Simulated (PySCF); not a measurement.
## Run report: C$_{4}$H$_{4}$O$_{2}$ (charge +1), geometry relaxation

The run: geometry relaxation of C$_{4}$H$_{4}$O$_{2}$, charge +1, multiplicity 2, SMILES O=C1C[CH]C=[O+]1. Method and program: PBE0-D3(BJ)/def2-SVP geometry optimisation, gas phase (PySCF 2.14.0).

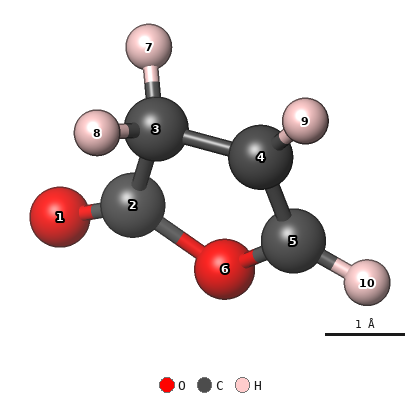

Fig. 1: The structure as given in the input (ball-and-stick view, seen at a tilt; atoms are numbered from 1 in the order of the input). Bond lengths as drawn: C–C 1.40 to 1.52 Å, C–H 1.08 to 1.10 Å and C–O 1.17 to 1.44 Å.

The input
```
{"job": {"xc": "PBE0", "basis": "def2-SVP", "d3": "d3bj", "grid": 1, "kind": "geom"}, "charge": 1, "multiplicity": 2}
O      2.056676     0.683024    -1.596723
C      1.159899     0.493603    -0.866677
C      0.905818    -0.554258     0.202798
C     -0.403156    -0.208636     0.727626
C     -0.847606     0.919157     0.027335
O     -0.007703     1.331351    -0.859424
H      0.967757    -1.579065    -0.202853
H      1.703444    -0.569786     0.965726
H     -0.939978    -0.720057     1.509233
H     -1.780122     1.459894     0.144751
```

The first line tells a small driver script what to run in PySCF; the rest is the geometry in Å.

Launched with:
```bash
OMP_NUM_THREADS=1 python <driver script> task.json out
```

Output
```
step   0  E = -304.36994949  max force = 0.023106
step   1  E = -304.37144742  max force = 0.008078
step   2  E = -304.37205408  max force = 0.008479
step   3  E = -304.37243815  max force = 0.001999
step   4  E = -304.37237135  max force = 0.004366
step   5  E = -304.37247785  max force = 0.000808
step   6  E = -304.37249493  max force = 0.001095
step   7  E = -304.37248579  max force = 0.000631
step   8  E = -304.37248354  max force = 0.000426
step   9  E = -304.37247976  max force = 0.000163
step  10  E = -304.37248049  max force = 0.000113
optimisation converged
```

Trajectory as extended XYZ (Å, eV, eV/Å), 11 frames, from step=0 to step=10
```
10
Properties=species:S:1:pos:R:3:forces:R:3 step=0 energy=-8282.32819
O     2.0567    0.6830   -1.5967   -0.5705   0.1536   0.2410
C     1.1599    0.4936   -0.8667    1.1882  -0.9128   0.0449
C     0.9058   -0.5543    0.2028    0.2817   0.0880  -0.2603
C    -0.4032   -0.2086    0.7276    0.2717  -0.0764  -0.1144
C    -0.8476    0.9192    0.0273    0.0494   0.1950  -0.1983
O    -0.0077    1.3314   -0.8594   -0.6073   0.5068  -0.0540
H     0.9678   -1.5791   -0.2029   -0.0807  -0.1583  -0.1998
H     1.7034   -0.5698    0.9657    0.1481   0.1584   0.1548
H    -0.9400   -0.7201    1.5092   -0.3514  -0.2256   0.4175
H    -1.7801    1.4599    0.1447   -0.3291   0.2713  -0.0313
10
Properties=species:S:1:pos:R:3:forces:R:3 step=1 energy=-8282.36895
O     2.2471    1.0538   -1.1329    0.2940  -0.1352  -0.2260
C     1.2938    0.6049   -0.6576   -0.1089   0.4154   0.1749
C     0.9120   -0.5893    0.1534    0.0976  -0.3311   0.2645
C    -0.4578   -0.3179    0.6045   -0.1500   0.0569  -0.0386
C    -0.8935    0.8666   -0.0364   -0.1052   0.0993   0.0862
O     0.0105    1.4231   -0.7409   -0.1317  -0.0087  -0.1289
H     0.9794   -1.5077   -0.4678    0.0133  -0.0153   0.0302
H     1.6216   -0.7508    0.9887    0.0442   0.0058  -0.0859
H    -1.0409   -0.8871    1.3350    0.0227  -0.0566  -0.1269
H    -1.8794    1.3477    0.0067    0.0239  -0.0306   0.0504
10
Properties=species:S:1:pos:R:3:forces:R:3 step=2 energy=-8282.38546
O     2.1352    0.8670   -1.4327    0.3671   0.0192  -0.1216
C     1.2599    0.5363   -0.7592   -0.4360   0.0740  -0.1353
C     0.9317   -0.5736    0.1904   -0.1559  -0.1424  -0.0162
C    -0.4392   -0.2875    0.6486   -0.0728   0.1136   0.2155
C    -0.8790    0.9086    0.0218   -0.1034  -0.0907   0.0240
O    -0.0235    1.4082   -0.7745    0.1030   0.0203   0.0707
H     0.9856   -1.5574   -0.3253    0.1417   0.1087   0.0346
H     1.6948   -0.6058    0.9933   -0.0837  -0.0869   0.0572
H    -1.0360   -0.8826    1.3531    0.1430   0.0968  -0.1296
H    -1.8421    1.4291    0.1405    0.0969  -0.1126   0.0007
10
Properties=species:S:1:pos:R:3:forces:R:3 step=3 energy=-8282.39591
O     2.1119    0.7999   -1.4995   -0.0937   0.0496   0.0713
C     1.2343    0.5213   -0.7970    0.0208  -0.0996   0.0102
C     0.9255   -0.5695    0.1953   -0.0222   0.1028  -0.0959
C    -0.4267   -0.2582    0.6802    0.0285  -0.0380  -0.0131
C    -0.8744    0.9155    0.0263    0.0431  -0.0403  -0.0195
O    -0.0261    1.3964   -0.7961    0.0447  -0.0185   0.0213
H     0.9994   -1.5547   -0.3080   -0.0305  -0.0245   0.0318
H     1.6874   -0.6049    0.9995    0.0066   0.0343  -0.0109
H    -1.0025   -0.8305    1.4114   -0.0046   0.0199   0.0096
H    -1.8362    1.4295    0.1436    0.0072   0.0142  -0.0048
10
Properties=species:S:1:pos:R:3:forces:R:3 step=4 energy=-8282.39409
O     2.0019    0.6937   -1.6598    0.1329  -0.0521  -0.0244
C     1.1803    0.4513   -0.8822   -0.0761   0.2136  -0.0911
C     0.9358   -0.5568    0.1965    0.0754  -0.1093   0.2245
C    -0.3882   -0.2219    0.7360   -0.0998  -0.0208  -0.0960
C    -0.8677    0.9149    0.0422   -0.0514   0.0543   0.0278
O    -0.0648    1.3439   -0.8492   -0.0160  -0.0244   0.0061
H     1.0159   -1.5850   -0.2063   -0.0198  -0.0287   0.0066
H     1.7269   -0.4919    0.9741    0.0195  -0.0162  -0.0863
H    -0.9322   -0.7519    1.5216    0.0382   0.0052   0.0186
H    -1.8154    1.4493    0.1831   -0.0030  -0.0216   0.0141
10
Properties=species:S:1:pos:R:3:forces:R:3 step=5 energy=-8282.39699
O     2.0408    0.7539   -1.5974   -0.0067  -0.0122   0.0057
C     1.1911    0.4853   -0.8577    0.0192   0.0209  -0.0216
C     0.9358   -0.5575    0.1935    0.0340  -0.0092   0.0416
C    -0.4000   -0.2429    0.7150   -0.0043   0.0050  -0.0155
C    -0.8783    0.9020    0.0351   -0.0050   0.0258  -0.0003
O    -0.0631    1.3556   -0.8348   -0.0154  -0.0064  -0.0072
H     1.0174   -1.5786   -0.2283    0.0049   0.0028  -0.0347
H     1.7269   -0.5094    0.9696   -0.0025  -0.0146   0.0098
H    -0.9450   -0.7862    1.4894   -0.0046  -0.0130   0.0240
H    -1.8330    1.4235    0.1716   -0.0197   0.0008  -0.0017
10
Properties=species:S:1:pos:R:3:forces:R:3 step=6 energy=-8282.39745
O     2.0551    0.8010   -1.5622   -0.0107   0.0103   0.0048
C     1.2002    0.5131   -0.8364    0.0084  -0.0190   0.0226
C     0.9413   -0.5558    0.1900   -0.0262   0.0206  -0.0563
C    -0.4017   -0.2573    0.7061    0.0081  -0.0023   0.0189
C    -0.8862    0.8931    0.0381    0.0038  -0.0146  -0.0056
O    -0.0676    1.3676   -0.8172    0.0026  -0.0055  -0.0014
H     1.0200   -1.5593   -0.2757   -0.0029   0.0049   0.0135
H     1.7274   -0.5419    0.9709    0.0060   0.0044   0.0088
H    -0.9455   -0.8140    1.4732    0.0046   0.0031  -0.0079
H    -1.8507    1.3988    0.1695    0.0062  -0.0016   0.0028
10
Properties=species:S:1:pos:R:3:forces:R:3 step=7 energy=-8282.39720
O     2.0583    0.8518   -1.5348   -0.0010  -0.0210  -0.0082
C     1.1994    0.5349   -0.8259    0.0176   0.0324  -0.0026
C     0.9470   -0.5518    0.1812   -0.0020  -0.0018   0.0098
C    -0.3991   -0.2735    0.6994    0.0010   0.0054  -0.0021
C    -0.8959    0.8762    0.0398   -0.0052   0.0048   0.0056
O    -0.0799    1.3697   -0.8071   -0.0082  -0.0064  -0.0019
H     1.0354   -1.5484   -0.2966    0.0009  -0.0017   0.0003
H     1.7311   -0.5422    0.9649   -0.0014   0.0014  -0.0035
H    -0.9374   -0.8412    1.4619    0.0014  -0.0097  -0.0011
H    -1.8663    1.3697    0.1726   -0.0031  -0.0035   0.0038
10
Properties=species:S:1:pos:R:3:forces:R:3 step=8 energy=-8282.39714
O     2.0257    0.8542   -1.5709   -0.0042  -0.0127   0.0028
C     1.1826    0.5374   -0.8431    0.0095   0.0196  -0.0191
C     0.9564   -0.5432    0.1765    0.0079  -0.0039   0.0219
C    -0.3850   -0.2753    0.7120    0.0020   0.0080  -0.0087
C    -0.9019    0.8659    0.0531   -0.0033   0.0032   0.0039
O    -0.1036    1.3612   -0.8095   -0.0047  -0.0007   0.0049
H     1.0495   -1.5432   -0.2927    0.0024  -0.0031  -0.0059
H     1.7516   -0.5176    0.9489   -0.0063   0.0006  -0.0054
H    -0.9080   -0.8456    1.4830    0.0024  -0.0079   0.0041
H    -1.8744    1.3517    0.1983   -0.0056  -0.0029   0.0015
10
Properties=species:S:1:pos:R:3:forces:R:3 step=9 energy=-8282.39704
O     1.9999    0.8695   -1.5922   -0.0012   0.0033   0.0011
C     1.1693    0.5474   -0.8528   -0.0069  -0.0084  -0.0075
C     0.9657   -0.5351    0.1702    0.0042   0.0004   0.0056
C    -0.3731   -0.2820    0.7191    0.0024   0.0022  -0.0032
C    -0.9091    0.8540    0.0664    0.0009  -0.0024   0.0004
O    -0.1253    1.3579   -0.8046   -0.0001   0.0062   0.0050
H     1.0644   -1.5341   -0.3005    0.0030   0.0002  -0.0031
H     1.7685   -0.5012    0.9341   -0.0024   0.0014  -0.0009
H    -0.8821   -0.8599    1.4940    0.0025  -0.0012   0.0022
H    -1.8855    1.3287    0.2219   -0.0023  -0.0017   0.0004
10
Properties=species:S:1:pos:R:3:forces:R:3 step=10 energy=-8282.39706
O     1.9997    0.8677   -1.5930   -0.0014   0.0058  -0.0037
C     1.1691    0.5466   -0.8532   -0.0031  -0.0045   0.0008
C     0.9655   -0.5352    0.1704    0.0013   0.0009  -0.0038
C    -0.3734   -0.2818    0.7188    0.0025  -0.0040   0.0013
C    -0.9090    0.8544    0.0662    0.0001  -0.0026   0.0019
O    -0.1247    1.3586   -0.8042   -0.0022   0.0016   0.0020
H     1.0653   -1.5343   -0.2999    0.0009   0.0010   0.0010
H     1.7678   -0.5000    0.9347    0.0010   0.0007   0.0011
H    -0.8820   -0.8597    1.4941    0.0005   0.0013  -0.0004
H    -1.8857    1.3288    0.2216    0.0004  -0.0002  -0.0002
```

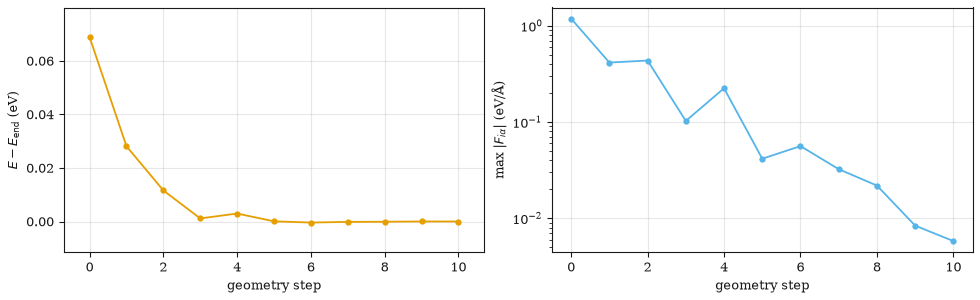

Fig. 2: Progress of the relaxation, step by step (steps are counted from 0).

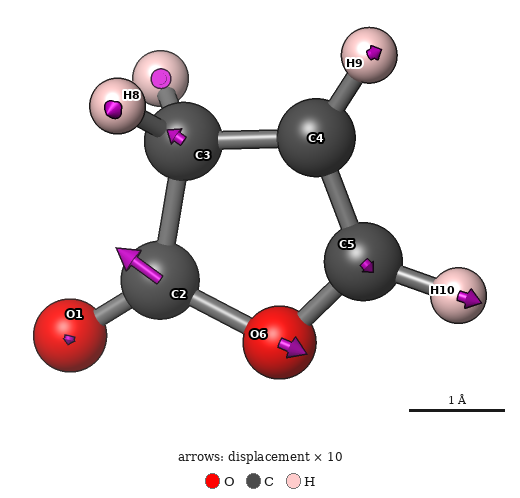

Fig. 3: The starting structure with the displacements as pink arrows, magnified 10 times (ball-and-stick view, seen at a tilt). The two geometries are laid on each other by the best rigid fit. The largest move after the best rigid fit is that of C2, 0.059 Å. By element the largest moves are C 0.059 Å, O 0.033 Å, H 0.027 Å. Distances before and after: C2–O6 1.437 → 1.528 Å, C3–C4 1.452 → 1.469 Å, C4–C5 1.400 → 1.416 Å, C2–C3 1.519 → 1.503 Å. Among the angles that change: O1–C2–C3 132.7° → 137.0°, O1–C2–O6 122.1° → 118.7°, H7–C3–H8 101.6° → 104.8°. Over 10 geometry steps the energy falls by 0.069 eV. Largest force component: 1.2 eV/Å at the start, 0.0058 eV/Å at the end. (Atoms are counted from 1 in the order of the input.)

Summary

- outcome: converged
- total energy: −304.372480 hartree
- ⟨S²⟩: 0.756
- point group: Cs
- hardware: 1 CPU thread, shared host
- wall time: 93 s
- peak memory: 0.47 GiB

Hardware used: one thread of Arm Neoverse N1. The machine was shared with other jobs.
